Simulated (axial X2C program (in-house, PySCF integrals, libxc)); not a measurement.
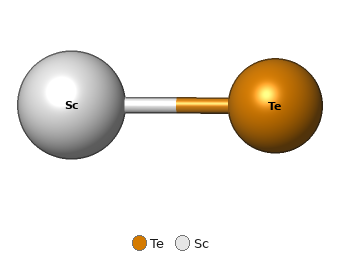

*The molecule at the reference distance of 2.482 Å.*

TeSc: relativistic diatomic calculation

- system: TeSc, single determinant with Ω = 5/2 (not the lowest found). The distance is the PBE0 minimum at charge 0.
- method: expectation values, HF and Kohn-Sham, two-component X2C with atomic mean-field Coulomb and Gaunt terms, Te dyall-cv3z, Sc dyall-cv3z (cores contracted) (axial X2C program (in-house, PySCF integrals, libxc))

Input:
```
{"zs": [52, 21], "q": 0, "bas": ["dyall-cv3z", "dyall-cv3z"], "r0": 2.44, "levels": ["PBE0", "HF", "BHandHLYP", "LDA", "PBE50"], "nst": 3}
```

The line is the task of a batch: nuclear charges, charge, bases, the levels to run, a first guess of the distance and further settings. This report covers the levels named above. The log is that of the reference distance.

Launched within a batch (the task file carries these settings):
```bash
python <driver script> task.json out
```

Output:
```
two-component X2C + atomic mean field  PBE0
basis functions 255  fitting functions 1316  grid points 5804
iter        total energy     max residual
   1      -7550.809145501     6.06e+00
   2      -7552.345503138     5.06e+00
   3      -7553.928499371     1.97e+00
   4      -7554.412399374     1.03e+00
   5      -7554.527829079     1.75e-01
   6      -7554.533317254     1.53e-01
   7      -7554.541228486     8.10e-02
   8      -7554.544160708     7.12e-02
   9      -7554.545563708     3.56e-02
  10      -7554.545877773     3.78e-02
  11      -7554.546175898     1.84e-02
  12      -7554.546295031     8.38e-03
  13      -7554.546363290     4.05e-03
  14      -7554.546378032     8.62e-03
  15      -7554.546396123     3.36e-03
  16      -7554.546403559     3.56e-03
  17      -7554.546407560     1.65e-03
  18      -7554.546409432     1.16e-03
  19      -7554.546410379     3.66e-04
  20      -7554.546410856     3.31e-04
  21      -7554.546411068     3.15e-04
  22      -7554.546411144     5.86e-05
  23      -7554.546411179     1.02e-04
  24      -7554.546411207     9.35e-05
  25      -7554.546411227     4.79e-05
  26      -7554.546411244     4.50e-05
  27      -7554.546411256     3.60e-05
  28      -7554.546411260     1.95e-05
  29      -7554.546411263     1.40e-05
  30      -7554.546411263     1.19e-05
  31      -7554.546411264     4.06e-06
converged
one-electron -10829.26115118  Coulomb 3262.55078738  exact exchange -53.28078646  xc functional -163.16864416  nuclear repulsion 232.82091633  atomic mean-field constant -4.20753317
```

Expectation values by level of theory:

```
                                             quantity    PBE0     HF  BHandHLYP     LDA   PBE50
effective field for an electron dipole moment (GV/cm)  −0.289  0.492     −0.233  −0.132  −0.406
           field gradient at the first nucleus (a.u.)   0.845   2.49       1.35   0.816   0.734
          field gradient at the second nucleus (a.u.)   0.378  0.159      0.509   0.220   0.459
                           A∥/gI, first nucleus (MHz)    3.80  −34.2      −7.64    7.66   −3.69
                          A∥/gI, second nucleus (MHz)    76.4    241       57.0    85.2    71.0
```

Each column comes from one determinant, in a basis with contracted cores. The levels disagree widely: the effective field runs from −0.406 to 0.492 GV/cm, A∥/gI at the first nucleus runs from −34.2 to 7.66 MHz, A∥/gI at the second nucleus runs from 57.0 to 241 MHz, the field gradient at the first nucleus runs from 0.734 to 2.49 a.u. and the field gradient at the second nucleus runs from 0.159 to 0.509 a.u. They may not all have settled in the same state, and these values aren't reliable properties of the molecule.

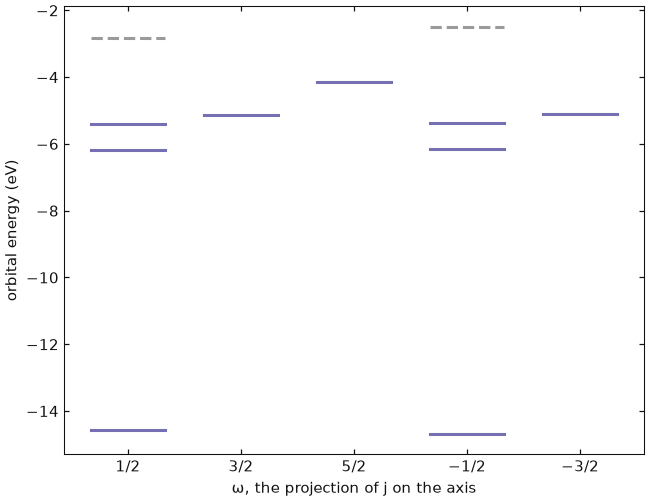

*Orbital energies (PBE0) near the frontier at 2.48 Å, filled (solid) and empty (dashed).*

The highest filled spinor (5/2; 100 % Sc d) lies at −4.14 eV, the lowest empty one (1/2; 54 % Sc s, 24 % Sc p) at −2.84 eV.

Results in brief:

| quantity | value |
| --- | --- |
| outcome | converged; the levels of theory disagree widely |
| hardware | 1 thread of Arm Neoverse N1, 90 GiB of memory available, shared host |
| wall time | 22 s |
| peak memory | 0.56 GiB |
